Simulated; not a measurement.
# CH2O3Si: geometry relaxation (part 1 of 2)

The run: geometry relaxation of CH2O3Si, SMILES O=[Si]=C(O)O. Method and program: RKS B3LYP-D4/cc-pVDZ.

It belongs to a series of runs on one base structure; here: end point B relaxed. Figures and captions count atoms from 1; the log counts them from 0 in places.

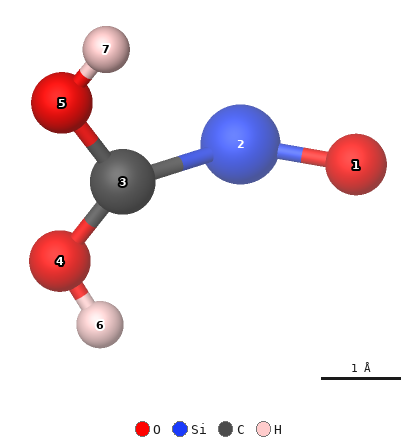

The starting structure (ball-and-stick view, seen at a tilt; atoms are numbered from 1 in the order of the input).

## The input
```yaml
crystal:
  periodic: [false, false, false]
  atoms:
    - { symbol: O, position_ang: [-0.86959, -2.69968, 0.55888] }
    - { symbol: Si, position_ang: [-0.54494, -1.49649, -0.28793] }
    - { symbol: C, position_ang: [0.29443, 0.1134, 0.11311] }
    - { symbol: O, position_ang: [-0.50083, 1.23784, 0.19767] }
    - { symbol: O, position_ang: [1.42199, 0.40492, -0.56886] }
    - { symbol: H, position_ang: [-1.17938, 1.12004, 0.87001] }
    - { symbol: H, position_ang: [2.0001, -0.37195, -0.57809] }
basis:
  gaussian: { orbitals: cc-pVDZ }
hamiltonian:
  xc: b3lyp
  dispersion: d4
relax:
  f_tol: 0.015
  max_steps: 40
```

Run on 1 thread of Intel Xeon @ 2.70GHz, 189 GiB of memory available, shared host.

Launched with:
```bash
dft run input.yaml --threads 1 --pin off --max-ram 2048MiB --backend cpu --events-out ev --progress --plain --runs-dir out
```

## The program's output
```
The last accepted step is kept in [file] (removed where the run ends without a failure and the disk answers)
Engine: dft, x86_64-unknown-linux-gnu
Functional definition: B3LYP
  parameter a0 = 0.2
  parameter ax = 0.72
  parameter ac = 0.81
  exchange = (1 - a0 - ax)*slater_x + ax*b88_x + a0*exact_x
  correlation = (1 - ac)*vwn_rpa_c + ac*lyp_c
887 factors; integrals over basis functions are off by at most 3.1e-4 eV
mean field evaluation 1: about -15075.0118 eV, gradient 7.8e1 eV
mean field evaluation 2: about -14959.4379 eV, gradient 2.0e2 eV
mean field evaluation 4: about -15085.5975 eV, gradient 1.8e1 eV
mean field evaluation 8: about -15086.4224 eV, gradient 2.3e-1 eV
mean field evaluation 16: about -15086.4543 eV, gradient 7.3e-4 eV
mean field -15086.45428592 eV, -554.4169690415 hartree, gradient 4.4e-5 eV, S^2 0.000000; 0 other end points of the search recorded, 0 dependent functions left out
the calculation of the forces begins
reference -15086.45448370 eV, -554.4169763097 hartree; 23, 23 occupied and 61, 61 virtual orbitals, 887 factors
relax step   1: F+E_penalty+E_count = -15086.68786924 eV  Δ(F+E_penalty+E_count) = +0.000e0 eV  max|allowed force component| = 2.803e0 eV/Å  Δτ_max = 0.0000 Å  (31 SCF iters, accepted)
these checks for a lower state are left out or cut short: starts, cluster_reference, orbital_swaps, neighbouring_geometries, increment
887 factors; integrals over basis functions are off by at most 3.8e-4 eV
mean field -15086.78604685 eV, -554.4291610307 hartree, gradient 1.6e-5 eV, S^2 0.000000; 0 other end points of the search recorded, 0 dependent functions left out
[... from here on the field's lines of each further geometry are left out, up to the last ...]
relax step   2: F+E_penalty+E_count = -15087.01750068 eV  Δ(F+E_penalty+E_count) = -3.296e-1 eV  max|allowed force component| = 2.125e0 eV/Å  Δτ_max = 0.0855 Å  (34 SCF iters, accepted)
relax step   3: F+E_penalty+E_count = -15087.28954076 eV  Δ(F+E_penalty+E_count) = -2.720e-1 eV  max|allowed force component| = 2.108e0 eV/Å  Δτ_max = 0.1959 Å  (39 SCF iters, accepted)
relax step   4: F+E_penalty+E_count = -15087.41958000 eV  Δ(F+E_penalty+E_count) = -1.300e-1 eV  max|allowed force component| = 1.782e0 eV/Å  Δτ_max = 0.1692 Å  (37 SCF iters, accepted)
relax step   5: F+E_penalty+E_count = -15087.39502902 eV  Δ(F+E_penalty+E_count) = +2.455e-2 eV  max|allowed force component| = 1.552e0 eV/Å  Δτ_max = 0.2000 Å  (36 SCF iters, rejected (line search))
relax step   6: F+E_penalty+E_count = -15087.54038266 eV  Δ(F+E_penalty+E_count) = -1.208e-1 eV  max|allowed force component| = 4.535e-1 eV/Å  Δτ_max = 0.0984 Å  (33 SCF iters, accepted)
relax step   7: F+E_penalty+E_count = -15087.56393285 eV  Δ(F+E_penalty+E_count) = -2.355e-2 eV  max|allowed force component| = 4.148e-1 eV/Å  Δτ_max = 0.0909 Å  (31 SCF iters, accepted)
relax step   8: F+E_penalty+E_count = -15087.58666826 eV  Δ(F+E_penalty+E_count) = -2.274e-2 eV  max|allowed force component| = 8.035e-1 eV/Å  Δτ_max = 0.1471 Å  (36 SCF iters, accepted)
relax step   9: F+E_penalty+E_count = -15087.60282752 eV  Δ(F+E_penalty+E_count) = -1.616e-2 eV  max|allowed force component| = 1.871e0 eV/Å  Δτ_max = 0.1967 Å  (36 SCF iters, accepted)
relax step  10: F+E_penalty+E_count = -15087.70349414 eV  Δ(F+E_penalty+E_count) = -1.007e-1 eV  max|allowed force component| = 1.234e0 eV/Å  Δτ_max = 0.1938 Å  (32 SCF iters, accepted)
relax step  11: F+E_penalty+E_count = -15087.83719796 eV  Δ(F+E_penalty+E_count) = -1.337e-1 eV  max|allowed force component| = 5.613e-1 eV/Å  Δτ_max = 0.1953 Å  (33 SCF iters, accepted)
relax step  12: F+E_penalty+E_count = -15087.98610517 eV  Δ(F+E_penalty+E_count) = -1.489e-1 eV  max|allowed force component| = 6.607e-1 eV/Å  Δτ_max = 0.1925 Å  (32 SCF iters, accepted)
relax step  13: F+E_penalty+E_count = -15088.18863000 eV  Δ(F+E_penalty+E_count) = -2.025e-1 eV  max|allowed force component| = 7.271e-1 eV/Å  Δτ_max = 0.1950 Å  (37 SCF iters, accepted)
relax step  14: F+E_penalty+E_count = -15088.38771254 eV  Δ(F+E_penalty+E_count) = -1.991e-1 eV  max|allowed force component| = 8.210e-1 eV/Å  Δτ_max = 0.1955 Å  (37 SCF iters, accepted)
relax step  15: F+E_penalty+E_count = -15088.50132423 eV  Δ(F+E_penalty+E_count) = -1.136e-1 eV  max|allowed force component| = 1.167e0 eV/Å  Δτ_max = 0.1950 Å  (36 SCF iters, accepted)
relax step  16: F+E_penalty+E_count = -15088.60660149 eV  Δ(F+E_penalty+E_count) = -1.053e-1 eV  max|allowed force component| = 6.779e-1 eV/Å  Δτ_max = 0.0715 Å  (31 SCF iters, accepted)
relax step  17: F+E_penalty+E_count = -15088.76700792 eV  Δ(F+E_penalty+E_count) = -1.604e-1 eV  max|allowed force component| = 2.334e0 eV/Å  Δτ_max = 0.1930 Å  (36 SCF iters, accepted)
relax step  18: F+E_penalty+E_count = -15088.95397638 eV  Δ(F+E_penalty+E_count) = -1.870e-1 eV  max|allowed force component| = 8.381e-1 eV/Å  Δτ_max = 0.0752 Å  (31 SCF iters, accepted)
relax step  19: F+E_penalty+E_count = -15089.07986867 eV  Δ(F+E_penalty+E_count) = -1.259e-1 eV  max|allowed force component| = 6.675e-1 eV/Å  Δτ_max = 0.1277 Å  (30 SCF iters, accepted)
relax step  20: F+E_penalty+E_count = -15089.04989499 eV  Δ(F+E_penalty+E_count) = +2.997e-2 eV  max|allowed force component| = 2.477e0 eV/Å  Δτ_max = 0.1952 Å  (33 SCF iters, rejected (line search))
relax step  21: F+E_penalty+E_count = -15089.16482626 eV  Δ(F+E_penalty+E_count) = -8.496e-2 eV  max|allowed force component| = 3.415e-1 eV/Å  Δτ_max = 0.0975 Å  (31 SCF iters, accepted)
relax step  22: F+E_penalty+E_count = -15089.18629929 eV  Δ(F+E_penalty+E_count) = -2.147e-2 eV  max|allowed force component| = 1.949e-1 eV/Å  Δτ_max = 0.0791 Å  (32 SCF iters, accepted)
relax step  23: F+E_penalty+E_count = -15089.18731057 eV  Δ(F+E_penalty+E_count) = -1.011e-3 eV  max|allowed force component| = 1.436e-1 eV/Å  Δτ_max = 0.0268 Å  (33 SCF iters, accepted)
relax step  24: F+E_penalty+E_count = -15089.18803043 eV  Δ(F+E_penalty+E_count) = -7.199e-4 eV  max|allowed force component| = 1.854e-1 eV/Å  Δτ_max = 0.0251 Å  (33 SCF iters, accepted)
relax step  25: F+E_penalty+E_count = -15089.18849050 eV  Δ(F+E_penalty+E_count) = -4.601e-4 eV  max|allowed force component| = 2.194e-2 eV/Å  Δτ_max = 0.0041 Å  (26 SCF iters, accepted)
relax step  26: F+E_penalty+E_count = -15089.18848975 eV  Δ(F+E_penalty+E_count) = +7.541e-7 eV  max|allowed force component| = 1.887e-2 eV/Å  Δτ_max = 0.0014 Å  (23 SCF iters, rejected (line search))
the calculation of the forces begins
reference -15088.94381908 eV, -554.5084576979 hartree; 23, 23 occupied and 61, 61 virtual orbitals, 889 factors
relax step  27: F+E_penalty+E_count = -15089.18851162 eV  Δ(F+E_penalty+E_count) = -2.111e-5 eV  max|allowed force component| = 6.958e-3 eV/Å  Δτ_max = 0.0007 Å  (23 SCF iters, accepted)
```

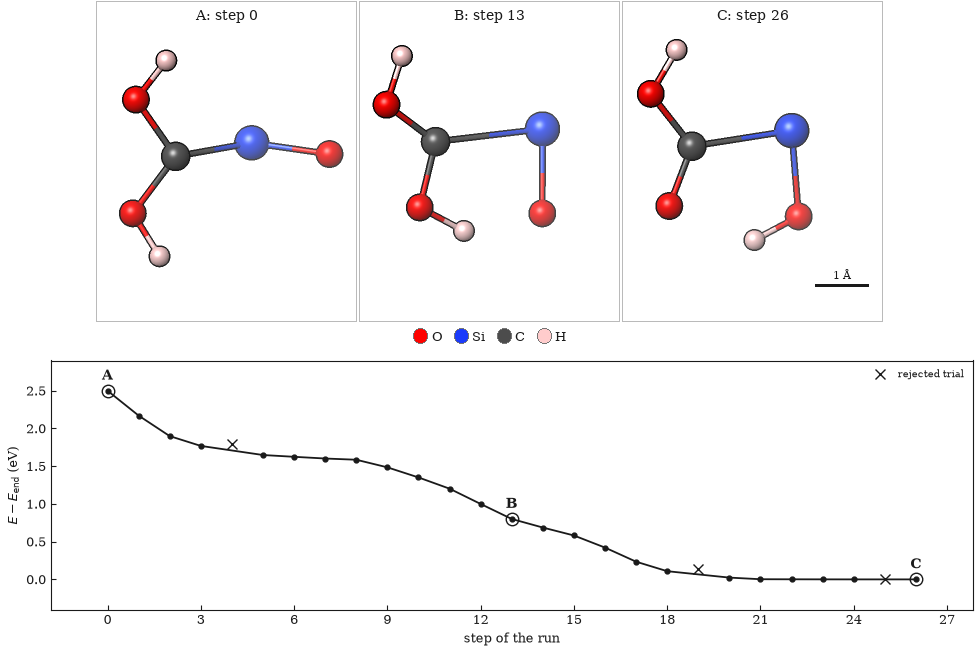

Frames of the relaxation (ball-and-stick view, seen at a tilt) above the curves, on which the letters mark them (the first geometry is step 0 here and step 1 in the log).

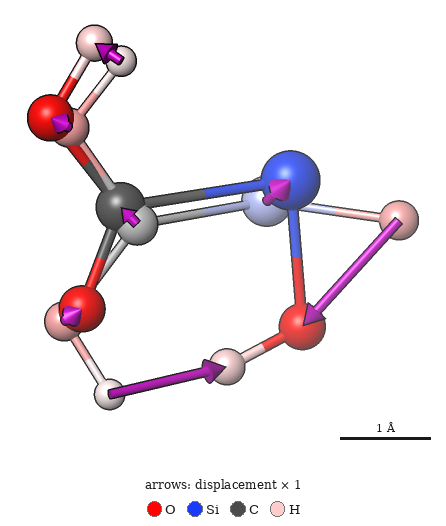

Start (faint) and end (solid) with the displacements as pink arrows, at true length (ball-and-stick view, seen at a tilt). The two geometries are laid on each other by the best rigid fit. The atom that moves furthest after the best rigid fit is O1 (1.61 Å). By element the largest moves are O 1.61 Å, H 1.46 Å, Si 0.54 Å, C 0.27 Å. Among the contacts that change: O1–H6 3.845 → 0.991 Å, O4–H6 0.962 → 1.901 Å, Si2–C3 1.859 → 2.051 Å, O1–Si2 1.507 → 1.670 Å. New bonds form: O1–H6 (3.84 → 0.99 Å). Bonds break: O4–H6 (0.96 → 1.90 Å). Among the angles that change: O1–Si2–C3 131.9° → 89.8°, O4–C3–O5 109.7° → 119.1°, Si2–C3–O5 117.1° → 123.4°. Over 26 geometry steps the energy falls by 2.501 eV. Largest force component: 2.8 eV/Å at the start, 0.007 eV/Å at the end. The line search rejected the trial steps at points 4, 19, 25 (counted from 0) and went back. (Atoms are counted from 1 in the order of the input.)

```
889 factors; integrals over basis functions are off by at most 1.2e-3 eV
mean field -15088.94362336 eV, -554.5084505053 hartree, gradient 5.6e-5 eV, S^2 0.000000; 1 other end points of the search recorded, 0 dependent functions left out
the calculation of the forces begins
reference -15088.94381908 eV, -554.5084576979 hartree; 23, 23 occupied and 61, 61 virtual orbitals, 889 factors
Total energy: -15089.18870734 eV, -554.5174571752 hartree
Atom 0 at    -1.580371    -1.326372     0.634327 Å, force    -0.002356    -0.000438     0.006958 eV/Å
Atom 1 at    -0.229672    -1.710341    -0.270219 Å, force     0.000408     0.002305    -0.001820 eV/Å
Atom 2 at     0.469809     0.202098    -0.024740 Å, force    -0.002385    -0.002699    -0.000144 eV/Å
Atom 3 at    -0.212143     0.970400     0.627076 Å, force    -0.000136    -0.001463     0.001592 eV/Å
Atom 4 at     1.638315     0.641602    -0.548008 Å, force     0.002817    -0.001097    -0.002292 eV/Å
Atom 5 at    -1.517624    -0.379447     0.921118 Å, force    -0.001530     0.000129    -0.004393 eV/Å
Atom 6 at     2.053466    -0.089860    -1.034764 Å, force     0.003183     0.003263     0.000097 eV/Å
Dipole moment:     0.360927    -0.293126    -0.305857 e Å
```

## Trajectory as extended XYZ (Å, eV, eV/Å), 27 frames, from step=1 to step=27
```
7
Properties=species:S:1:pos:R:3:forces:R:3 step=1 energy=-15086.68787
O    -0.8696   -2.6997    0.5589   -0.4366  -2.2266   2.1155
Si   -0.5449   -1.4965   -0.2879   -0.6895   0.3709  -2.8031
C     0.2944    0.1134    0.1131    0.3051   2.1828   0.7124
O    -0.5008    1.2378    0.1977    1.7799  -0.5672  -0.7468
O     1.4220    0.4049   -0.5689   -0.7400   0.8281   0.3536
H    -1.1794    1.1200    0.8700   -0.2567  -0.3728   0.3128
H     2.0001   -0.3720   -0.5781    0.0378  -0.2153   0.0556
7
Properties=species:S:1:pos:R:3:forces:R:3 step=2 energy=-15087.01750
O    -0.8785   -2.7142    0.6142    0.0021  -0.7297   1.1701
Si   -0.6040   -1.5364   -0.3352   -0.7721  -0.4524  -1.8828
C     0.2876    0.1122    0.0882    0.7184   2.1251   0.6831
O    -0.4392    1.2534    0.2197    0.6490  -0.7694  -0.0701
O     1.4296    0.4497   -0.5351   -0.5756  -0.0509   0.2564
H    -1.1710    1.0818    0.8390   -0.0149  -0.0809  -0.1185
H     1.9973   -0.3385   -0.5861   -0.0069  -0.0418  -0.0381
7
Properties=species:S:1:pos:R:3:forces:R:3 step=3 energy=-15087.28954
O    -0.8385   -2.6728    0.7251    0.2182   1.5502  -1.5551
Si   -0.7181   -1.6028   -0.4799   -0.5288  -2.1080   1.3687
C     0.3057    0.1329    0.1063    0.6748   1.1729  -0.3534
O    -0.3460    1.2671    0.2798   -1.7726  -0.6592   1.1999
O     1.4371    0.4928   -0.4790    0.5430  -0.9835   0.0192
H    -1.1898    1.0125    0.7665    1.0210   0.6179  -0.6705
H     1.9714   -0.3216   -0.6140   -0.1556   0.4097  -0.0088
7
Properties=species:S:1:pos:R:3:forces:R:3 step=4 energy=-15087.41958
O    -0.8115   -2.6168    0.7851    0.0701   1.0892  -1.4036
Si   -0.7928   -1.7348   -0.5550   -0.2003  -1.2442   1.2243
C     0.2828    0.1573    0.0091    0.8438   1.7818   0.2455
O    -0.3201    1.2922    0.3891   -0.6475  -1.5371   0.0565
O     1.5047    0.5137   -0.4021   -0.6897  -1.0192   0.1141
H    -1.2141    1.0134    0.7323    0.8490   0.4271  -0.3277
H     1.9728   -0.3169   -0.6538   -0.2255   0.5023   0.0908
7
Properties=species:S:1:pos:R:3:forces:R:3 step=5 energy=-15087.39503 accepted=F
O    -0.7620   -2.4241    0.8059   -0.4172  -0.1980  -1.0115
Si   -0.8444   -1.8567   -0.6689    0.3865  -0.0871   1.5517
C     0.3051    0.1717    0.0408   -0.5969  -1.0133  -0.9065
O    -0.3358    1.2470    0.3937   -0.1323   0.7382   0.4890
O     1.4910    0.4941   -0.3938    0.7187   0.4569   0.0312
H    -1.2054    0.9956    0.7689    0.3625  -0.0920  -0.2417
H     1.9733   -0.3195   -0.6418   -0.3212   0.1953   0.0877
7
Properties=species:S:1:pos:R:3:forces:R:3 step=6 energy=-15087.54038
O    -0.8777   -2.5725    0.8144    0.0538   0.4066  -0.4488
Si   -0.7911   -1.8319   -0.5714   -0.0986  -0.4535   0.3348
C     0.3080    0.1926   -0.0113   -0.1346  -0.2530   0.0660
O    -0.3026    1.2583    0.4405   -0.2555   0.1012   0.0983
O     1.5217    0.5313   -0.3632    0.2997  -0.0586  -0.1434
H    -1.2089    0.9965    0.7038    0.2976   0.0371  -0.0376
H     1.9725   -0.2663   -0.7080   -0.1625   0.2203   0.1307
```

Run time: the B3LYP-D4/cc-pVDZ relaxation behind this (7 atoms in its input) took 2 min (wall time) on one thread of Intel Xeon at 2.7 GHz. The machine was shared, and the program was a development build.
